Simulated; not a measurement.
**Run report: SnNH₄F (charge +1), single-point calculation**

System: SnNH₄F, charge +1, multiplicity 2.
Method: CAM-B3LYP/def2-SVP, UKS, core potentials def2-SVP.

The geometry is that of the parent species in another charge or spin state. The geometry comes from this level: PBE0-D4/def2-TZVP.

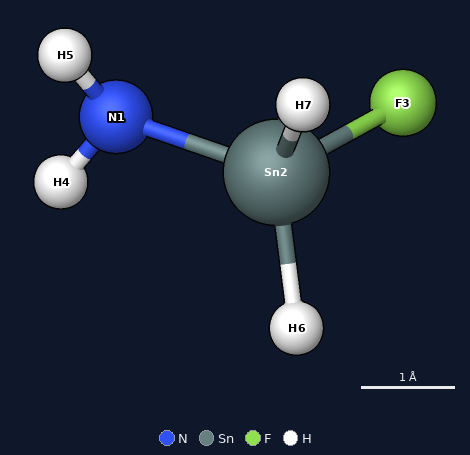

*The structure as given in the input (ball-and-stick view, seen at a tilt; atoms are numbered from 1 in the order of the input). Sticks mark near contacts.*

Bond lengths as drawn: F–Sn 1.93 Å, H–N 1.01 Å, H–Sn 1.70 Å and N–Sn 1.99 Å.

The input
```yaml
crystal:
  periodic: [false, false, false]
  atoms:
    - symbol: N
      position_ang: [-0.824600, 0.088300, -0.943000]
    - symbol: Sn
      position_ang: [0.497700, -0.065100, 0.542900]
    - symbol: F
      position_ang: [0.233900, -1.827500, 1.272400]
    - symbol: H
      position_ang: [-1.584200, 0.741400, -0.829600]
    - symbol: H
      position_ang: [-0.469500, 0.125500, -1.885700]
    - symbol: H
      position_ang: [0.113100, 0.971100, 1.833800]
    - symbol: H
      position_ang: [2.094900, -0.101800, -0.036600]
basis:
  gaussian:
    orbitals: def2-SVP
total_charge: 1
magnetization:
  spin_polarized: true
  initial_magnetization: 1
hamiltonian:
  xc: {name: CAM-B3LYP}
accuracy: high
output: {orbitals: {seedname: orbitals}}
```

Run on 1 thread of Intel Xeon (Sapphire Rapids), 192 GiB of memory available, shared host.

Launch command:
```bash
dft run job.yaml --threads 1 --pin off --max-ram 3480MiB --events-out events.jsonl --progress --plain --runs-dir runs
```

Log
```
Functional definition: CAM-B3LYP
  name "CAM-B3LYP"
  parameter alpha = 0.19
  parameter beta = 0.46
  parameter omega = 0.33/bohr
  parameter ac = 0.81
  exchange = (1 - alpha - beta)*b88_x + beta*b88_x_sr(omega) + alpha*exact_x + beta*exact_x_lr(omega)
  correlation = (1 - ac)*vwn5_c + ac*lyp_c
1765 factors; integrals over basis functions are off by at most 2.9e-9 eV
369 factors; integrals over basis functions are off by at most 2.7e-9 eV
mean field evaluation 1: about -10067.5251 eV, gradient 6.9e1 eV
mean field evaluation 2: about -9986.3957 eV, gradient 1.5e2 eV
mean field evaluation 4: about -10086.2148 eV, gradient 1.1e1 eV
mean field evaluation 8: about -10087.3110 eV, gradient 7.0e0 eV
mean field evaluation 16: about -10088.5471 eV, gradient 9.2e-3 eV
mean field -10088.54707791 eV, -370.7472668504 hartree, gradient 2.9e-8 eV, S^2 0.754045; 2 other end points of the search recorded, 0 dependent functions left out
reference -10088.54709660 eV, -370.7472675372 hartree; 21, 20 occupied and 53, 54 virtual orbitals, 1765 factors
Total energy: -10088.54709660 eV, -370.7472675372 hartree
```

Results in brief

- outcome: converged
- total energy: −370.747268 hartree
- basis functions: 74
- ⟨S²⟩: 0.754
- SCF solution under orbital rotations: stable
- HOMO (either spin): −15.86 eV
- LUMO (either spin): −11.07 eV
- wall time: 14 s
- peak memory: 0.39 GiB
